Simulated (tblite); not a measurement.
# Run report: C6H11GaO, geometry relaxation (part 1 of 3)

System: C6H11GaO.
Method: GFN2-xTB geometry optimisation, gas phase (tblite 0.8.0).

It belongs to a series of runs on one base structure; here: H on C replaced by isopropenyl.

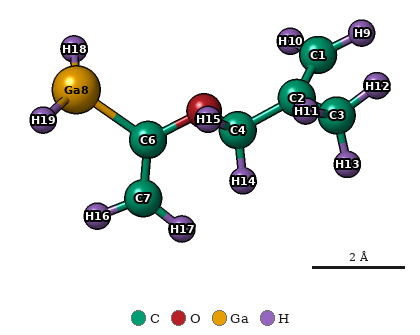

Fig. 1: The starting structure (ball-and-stick view, seen at a tilt; atoms are numbered from 1 in the order of the input). Sticks mark near contacts. Bond lengths as drawn: C–C 1.31 to 1.53 Å, C–Ga 1.92 Å, C–H 1.08 to 1.13 Å, C–O 1.39 to 1.40 Å and Ga–H 1.46 to 1.60 Å.

Results in brief:

```json
{"quantity": "outcome", "value": "converged"}
{"quantity": "total energy", "value": "−643.0520 eV"}
{"quantity": "hardware", "value": "1 CPU thread, shared host"}
{"quantity": "wall time", "value": "3.2 s"}
{"quantity": "peak memory", "value": "0.18 GiB"}
```

Input file:
```
{"job": {"kind": "relax", "xc": "GFN2-xTB", "basis": "xTB"}, "charge": 0, "multiplicity": 1}
C      1.867200     1.182900    -1.134700
C      1.655100     0.369700    -0.126700
C      2.868700    -0.000500     0.725500
C      0.345800    -0.209700     0.240500
O     -0.710000     0.185700    -0.594800
C     -1.972300    -0.330300    -0.307900
C     -2.266200    -1.610000    -0.409000
Ga    -3.295000     0.928200     0.278700
H      2.850800     1.572700    -1.345400
H      1.015000     1.468300    -1.756600
H      2.565000     0.240500     1.781800
H      3.745500     0.558800     0.392500
H      2.970500    -1.092600     0.659200
H      0.360900    -1.321600     0.279500
H      0.074200     0.165900     1.262100
H     -3.273500    -1.903900    -0.138400
H     -1.561200    -2.368700    -0.722500
H     -3.693600     1.720400    -0.877800
H     -3.556600     0.453500     1.786600
```

The first line tells a small driver script what to run in tblite; the rest is the geometry in Å.

Launched with:
```bash
OMP_NUM_THREADS=1 python <driver script> task.json out
```

Log:
```
step      E/eV     max force
  0    -641.55073    1.896
  1    -641.75170    1.170
  2    -641.85248    0.806
  3    -641.94135    0.769
  4    -642.01165    0.772
  5    -642.07964    0.716
  6    -642.14152    0.659
  7    -642.19747    0.605
  8    -642.23948    0.658
  9    -642.27836    0.615
 10    -642.32234    0.448
 11    -642.34913    0.393
 12    -642.36113    0.189
 13    -642.36833    0.196
 14    -642.37363    0.165
 15    -642.37801    0.145
 16    -642.38047    0.116
 17    -642.38191    0.134
 18    -642.38360    0.151
 19    -642.38649    0.189
 20    -642.39097    0.236
 21    -642.39658    0.230
 22    -642.40260    0.222
 23    -642.40913    0.198
 24    -642.41603    0.270
 25    -642.42472    0.298
 26    -642.43604    0.271
 27    -642.44877    0.273
 28    -642.46459    0.407
 29    -642.48670    0.517
 30    -642.51378    0.477
 31    -642.51820    0.968
 32    -642.55415    0.492
 33    -642.57290    0.317
 34    -642.59709    0.288
 35    -642.61066    0.290
 36    -642.62882    0.342
 37    -642.64258    0.288
 38    -642.65654    0.320
 39    -642.66943    0.298
 40    -642.68112    0.328
 41    -642.69440    0.283
 42    -642.70761    0.282
 43    -642.71525    0.185
 44    -642.72226    0.196
 45    -642.72893    0.235
 46    -642.73573    0.190
 47    -642.74256    0.207
 48    -642.75001    0.249
 49    -642.75813    0.239
 50    -642.76953    0.304
 51    -642.78415    0.363
 52    -642.80067    0.350
 53    -642.81650    0.386
 54    -642.83190    0.354
 55    -642.84613    0.307
 56    -642.85937    0.257
 57    -642.86980    0.235
 58    -642.88039    0.289
 59    -642.88907    0.233
 60    -642.89561    0.153
 61    -642.90098    0.148
 62    -642.90636    0.169
 63    -642.91148    0.199
 64    -642.91580    0.178
 65    -642.91910    0.133
 66    -642.92212    0.111
 67    -642.92504    0.105
 68    -642.92735    0.088
 69    -642.92885    0.085
 70    -642.92991    0.070
 71    -642.93086    0.062
 72    -642.93199    0.061
 73    -642.93316    0.062
 74    -642.93423    0.068
 75    -642.93512    0.068
 76    -642.93593    0.059
 77    -642.93674    0.044
 78    -642.93752    0.049
 79    -642.93816    0.049
 80    -642.93867    0.054
 81    -642.93906    0.050
 82    -642.93936    0.035
 83    -642.93959    0.041
 84    -642.93979    0.030
 85    -642.93994    0.023
 86    -642.94004    0.022
 87    -642.94014    0.024
 88    -642.94028    0.027
 89    -642.94048    0.038
 90    -642.94073    0.047
 91    -642.94094    0.043
 92    -642.94110    0.028
 93    -642.94123    0.021
 94    -642.94141    0.027
 95    -642.94164    0.051
 96    -642.94196    0.067
 97    -642.94242    0.070
 98    -642.94321    0.074
 99    -642.94463    0.102
100    -642.94649    0.121
101    -642.94889    0.130
102    -642.95147    0.134
103    -642.95307    0.187
104    -642.95648    0.157
105    -642.96018    0.115
106    -642.96466    0.125
107    -642.96701    0.124
108    -642.96857    0.132
109    -642.97019    0.110
110    -642.97182    0.067
111    -642.97298    0.079
112    -642.97385    0.071
113    -642.97468    0.072
114    -642.97577    0.070
115    -642.97677    0.062
116    -642.97756    0.059
117    -642.97809    0.052
118    -642.97853    0.064
119    -642.97893    0.042
120    -642.97930    0.038
121    -642.97967    0.033
122    -642.97990    0.039
123    -642.98023    0.039
124    -642.98047    0.037
125    -642.98062    0.028
126    -642.98072    0.024
127    -642.98086    0.024
128    -642.98104    0.041
129    -642.98127    0.055
130    -642.98159    0.062
131    -642.98207    0.055
132    -642.98273    0.057
133    -642.98353    0.057
134    -642.98437    0.066
135    -642.98518    0.060
136    -642.98609    0.065
137    -642.98711    0.066
138    -642.98815    0.061
139    -642.98902    0.087
140    -642.98985    0.074
141    -642.99067    0.074
142    -642.99210    0.089
143    -642.99395    0.097
144    -642.99633    0.100
145    -642.99805    0.113
146    -642.99843    0.122
147    -642.99829    0.189
148    -643.00162    0.071
149    -643.00237    0.062
150    -643.00426    0.090
151    -643.00521    0.079
152    -643.00637    0.068
153    -643.00720    0.077
154    -643.00791    0.076
155    -643.00865    0.060
156    -643.00986    0.057
157    -643.01081    0.087
158    -643.01220    0.070
159    -643.01370    0.067
160    -643.01561    0.092
161    -643.01705    0.078
162    -643.01833    0.086
163    -643.01910    0.054
164    -643.01981    0.058
165    -643.02043    0.071
166    -643.02144    0.071
167    -643.02244    0.079
168    -643.02359    0.087
169    -643.02478    0.099
170    -643.02601    0.103
171    -643.02705    0.063
172    -643.02793    0.060
173    -643.02863    0.086
174    -643.02931    0.079
175    -643.03004    0.060
176    -643.03058    0.046
177    -643.03120    0.074
178    -643.03171    0.069
179    -643.03210    0.061
180    -643.03243    0.036
181    -643.03279    0.039
182    -643.03318    0.040
183    -643.03342    0.033
184    -643.03360    0.026
185    -643.03375    0.033
186    -643.03391    0.049
187    -643.03412    0.038
188    -643.03436    0.038
189    -643.03458    0.043
190    -643.03479    0.051
191    -643.03500    0.043
192    -643.03520    0.031
193    -643.03541    0.034
194    -643.03567    0.040
195    -643.03608    0.056
196    -643.03668    0.061
197    -643.03737    0.063
198    -643.03797    0.061
199    -643.03853    0.064
200    -643.03914    0.062
201    -643.03968    0.098
202    -643.04013    0.082
203    -643.04073    0.058
204    -643.04142    0.041
205    -643.04222    0.054
206    -643.04342    0.110
207    -643.04441    0.123
208    -643.04506    0.059
209    -643.04537    0.036
210    -643.04556    0.068
211    -643.04580    0.046
212    -643.04600    0.031
213    -643.04619    0.034
214    -643.04639    0.041
215    -643.04657    0.041
216    -643.04675    0.029
217    -643.04689    0.032
218    -643.04700    0.026
219    -643.04708    0.028
220    -643.04718    0.025
221    -643.04728    0.024
222    -643.04736    0.020
223    -643.04744    0.021
224    -643.04752    0.017
225    -643.04761    0.019
226    -643.04769    0.025
227    -643.04778    0.024
228    -643.04790    0.037
229    -643.04801    0.043
230    -643.04824    0.035
231    -643.04846    0.030
232    -643.04870    0.026
233    -643.04882    0.026
234    -643.04892    0.016
235    -643.04899    0.020
236    -643.04906    0.026
237    -643.04914    0.028
238    -643.04924    0.028
239    -643.04935    0.024
240    -643.04946    0.026
241    -643.04960    0.026
242    -643.04976    0.030
243    -643.04994    0.034
244    -643.05013    0.036
245    -643.05035    0.039
246    -643.05058    0.039
247    -643.05081    0.049
248    -643.05107    0.034
249    -643.05137    0.031
250    -643.05155    0.049
251    -643.05169    0.029
252    -643.05181    0.020
253    -643.05190    0.021
254    -643.05191    0.041
255    -643.05199    0.019
256    -643.05202    0.009
```

Trajectory as extended XYZ (Å, eV, eV/Å), 26 of the 257 frames kept, from step=0 to step=256:
```
19
Properties=species:S:1:pos:R:3:forces:R:3 step=0 energy=-641.55073
C     1.8672    1.1829   -1.1347   -0.8850   0.5110  -0.8750
C     1.6551    0.3697   -0.1267    1.5570  -0.0830   0.1530
C     2.8687   -0.0005    0.7255   -1.7200  -0.2400   0.7600
C     0.3458   -0.2097    0.2405   -0.8270  -0.5900   0.9400
O    -0.7100    0.1857   -0.5948    0.3510   0.6360  -1.0160
C    -1.9723   -0.3303   -0.3079    0.8120  -0.1200   0.0340
C    -2.2662   -1.6100   -0.4090    0.1640  -1.1040  -0.0160
Ga   -3.2950    0.9282    0.2787    0.1560  -0.5750   1.3540
H     2.8508    1.5727   -1.3454   -0.2570   0.0490  -0.1230
H     1.0150    1.4683   -1.7566    0.5740   0.0400   0.0700
H     2.5650    0.2405    1.7818    0.7560  -0.1720  -0.8010
H     3.7455    0.5588    0.3925   -0.2680  -0.4080   0.3150
H     2.9705   -1.0926    0.6592    0.4430   0.4000   0.0900
H     0.3609   -1.3216    0.2795    0.3200   0.3450   0.1020
H     0.0742    0.1659    1.2621    0.2550  -0.3150  -0.0440
H    -3.2735   -1.9039   -0.1384    0.0620  -0.1570  -0.1390
H    -1.5612   -2.3687   -0.7225   -0.0640  -0.1580   0.0310
H    -3.6936    1.7204   -0.8778   -0.8730   1.3470  -0.7300
H    -3.5566    0.4535    1.7866   -0.5550   0.5970  -0.1050
19
Properties=species:S:1:pos:R:3:forces:R:3 step=10 energy=-642.32234
C     1.8277    1.2020   -1.1714    0.1190  -0.0650   0.1540
C     1.6999    0.3911   -0.1303   -0.3610  -0.1170  -0.1780
C     2.8366   -0.0261    0.7627   -0.1420   0.0400  -0.2340
C     0.3678   -0.2262    0.2479    0.0770   0.1010  -0.2240
O    -0.6471    0.1210   -0.6834    0.0900  -0.0050   0.1270
C    -1.8926   -0.4191   -0.3646    0.1730   0.0040  -0.0030
C    -2.1603   -1.7216   -0.4272   -0.1090   0.1660   0.0330
Ga   -3.2694    0.9297    0.2655    0.0150  -0.2990   0.3330
H     2.7865    1.6182   -1.4288    0.0620   0.0250   0.0090
H     1.0091    1.4915   -1.8112   -0.0110  -0.1600   0.1990
H     2.6028    0.2028    1.8009    0.0630   0.1030   0.0020
H     3.7400    0.4972    0.4533   -0.0200  -0.1280   0.1640
H     2.9959   -1.1069    0.7064    0.0220   0.1600  -0.0910
H     0.4700   -1.3222    0.3004    0.0300   0.0850   0.0180
H     0.0728    0.1356    1.2524    0.0100  -0.0370  -0.0040
H    -3.1647   -1.9956   -0.1643   -0.2680  -0.2840   0.0330
H    -1.5022   -2.5153   -0.7402    0.2240   0.0600   0.0120
H    -3.9180    2.0114   -0.6643   -0.0280   0.1960   0.0510
H    -3.8647    0.7417    1.7887    0.0540   0.1550  -0.4020
19
Properties=species:S:1:pos:R:3:forces:R:3 step=20 energy=-642.39097
C     1.8286    1.1987   -1.1728    0.0130   0.0280   0.0090
C     1.6944    0.3843   -0.1412   -0.1880  -0.0780  -0.1040
C     2.8248   -0.0271    0.7552   -0.0850   0.0640  -0.0880
C     0.3693   -0.2320    0.2314   -0.0840  -0.0390   0.0210
O    -0.6644    0.1073   -0.6823   -0.0120  -0.0360   0.2330
C    -1.9094   -0.4386   -0.3520    0.0340   0.0260  -0.0380
C    -2.1580   -1.7457   -0.4090    0.0420   0.0440  -0.0650
Ga   -3.2865    0.9181    0.2605    0.0790  -0.0700   0.0400
H     2.7829    1.6274   -1.4225    0.0280   0.0310  -0.0370
H     0.9918    1.4652   -1.7952    0.0270  -0.0310   0.0410
H     2.5938    0.2234    1.7884    0.0020  -0.0490   0.0550
H     3.7364    0.4841    0.4695    0.0840   0.0360  -0.0260
H     2.9914   -1.1013    0.6874   -0.0170   0.0000   0.0440
H     0.4868   -1.3275    0.2914   -0.0360   0.0990  -0.0180
H     0.0889    0.1271    1.2445   -0.0190  -0.0600  -0.0730
H    -3.1563   -2.1013   -0.1850    0.1020  -0.0180   0.0120
H    -1.4212   -2.4752   -0.7179   -0.0090  -0.0340   0.0560
H    -3.8820    2.1070   -0.5740    0.0620   0.1120  -0.0710
H    -3.9209    0.8154    1.7161   -0.0210  -0.0230   0.0080
19
Properties=species:S:1:pos:R:3:forces:R:3 step=31 energy=-642.51820
C     1.7315    1.1787   -1.2118   -0.1200   0.1120   0.0620
C     1.5787    0.3763   -0.1738   -0.1030  -0.1070  -0.0900
C     2.7257   -0.0252    0.7053   -0.0380   0.1760  -0.0290
C     0.2739   -0.2282    0.2578   -0.2880   0.0360   0.2950
O    -0.9074    0.3404   -0.3409   -0.0740  -0.9180   0.2980
C    -2.0424   -0.5233   -0.3638    0.2140  -0.1840   0.1330
C    -1.9977   -1.8619   -0.3694   -0.0480   0.2690   0.0520
Ga   -3.2495    1.0082    0.1754    0.3160  -0.1490  -0.1060
H     2.6888    1.6270   -1.4209   -0.0530  -0.0810  -0.1460
H     0.9035    1.4483   -1.8425   -0.0070   0.0480  -0.0010
H     2.5014    0.2679    1.7297    0.0880  -0.2260   0.0810
H     3.6124    0.5086    0.3904    0.2160   0.0000  -0.0200
H     2.9253   -1.0986    0.6476   -0.1390   0.1740   0.1170
H     0.3089   -1.3218    0.1274    0.0470   0.3340  -0.2730
H     0.1752   -0.0888    1.3551    0.0300   0.0940  -0.1760
H    -2.9130   -2.4524   -0.2869    0.3270   0.4070  -0.2310
H    -1.0776   -2.4494   -0.4640   -0.4280   0.1900   0.0880
H    -3.1705    2.4621   -0.4559    0.0460  -0.2470   0.0520
H    -4.0770    0.8413    1.5336    0.0150   0.0740  -0.1050
19
Properties=species:S:1:pos:R:3:forces:R:3 step=41 energy=-642.69440
C     1.6310    1.2095   -1.2292    0.0100  -0.0360   0.0900
C     1.5160    0.4552   -0.1500    0.1030  -0.1290   0.0660
C     2.6848    0.0248    0.6931    0.1310  -0.0040   0.0580
C     0.2614   -0.2159    0.3258   -0.0840  -0.0330   0.0770
O    -0.9775    0.3281   -0.1060   -0.1130  -0.2580   0.0240
C    -2.0457   -0.5809   -0.2985   -0.0670   0.1150  -0.1610
C    -1.9788   -1.9052   -0.3503    0.0650   0.2150   0.0350
Ga   -3.1387    1.0162    0.1281    0.0340  -0.1510   0.1020
H     2.6038    1.5689   -1.5226   -0.1080   0.1200  -0.0610
H     0.7880    1.4833   -1.8432    0.0470  -0.0290   0.0930
H     2.5282    0.2491    1.7483   -0.0870   0.1260  -0.0550
H     3.6022    0.5049    0.3765    0.0700   0.0880  -0.0920
H     2.8301   -1.0548    0.6325   -0.0580   0.0000  -0.1090
H     0.3214   -1.2542   -0.0171    0.0790  -0.0030   0.0730
H     0.2441   -0.2102    1.4241    0.0800  -0.1030   0.0380
H    -2.8872   -2.4641   -0.5026    0.0530   0.0130  -0.0290
H    -1.0617   -2.4788   -0.2821   -0.1670  -0.0910  -0.0010
H    -2.8191    2.4256   -0.4038    0.0530   0.1070  -0.1470
H    -4.1120    0.9078    1.3697   -0.0410   0.0530  -0.0030
19
Properties=species:S:1:pos:R:3:forces:R:3 step=51 energy=-642.78415
C     1.5425    1.2246   -1.1815   -0.0780  -0.0570   0.0650
C     1.5068    0.4314   -0.1249    0.1740  -0.0400   0.0010
C     2.7243    0.0672    0.6689    0.1100  -0.0890   0.0670
C     0.3009   -0.3125    0.3944   -0.0550   0.0060  -0.0290
O    -0.9542    0.2567    0.0387   -0.1740  -0.2050  -0.0420
C    -2.0432   -0.5761   -0.3385    0.0730   0.0970   0.1750
C    -2.0425   -1.8995   -0.3794    0.0770  -0.0560  -0.0240
Ga   -3.0639    1.0636    0.1143   -0.0360  -0.0470   0.0340
H     2.4710    1.6672   -1.5174   -0.2360  -0.0240   0.0710
H     0.6492    1.4482   -1.7374   -0.0150   0.0630  -0.0600
H     2.5734    0.3397    1.7134    0.0980  -0.0100  -0.0050
H     3.6264    0.5499    0.3039   -0.0910   0.0630  -0.0540
H     2.8708   -1.0133    0.6198    0.0480   0.0300   0.0740
H     0.3679   -1.3421    0.0105   -0.0480   0.1590   0.0570
H     0.3573   -0.3496    1.4948   -0.0330  -0.0660  -0.1270
H    -2.9370   -2.4262   -0.6782    0.1000   0.1080   0.0410
H    -1.1748   -2.5162   -0.1758   -0.0910  -0.0590  -0.0600
H    -2.6523    2.4090   -0.5574   -0.0510   0.0100   0.0740
H    -4.1324    0.9872    1.3244    0.2250   0.1180  -0.2590
```

Hardware: one thread of Arm Neoverse N1. The machine was shared with other jobs.
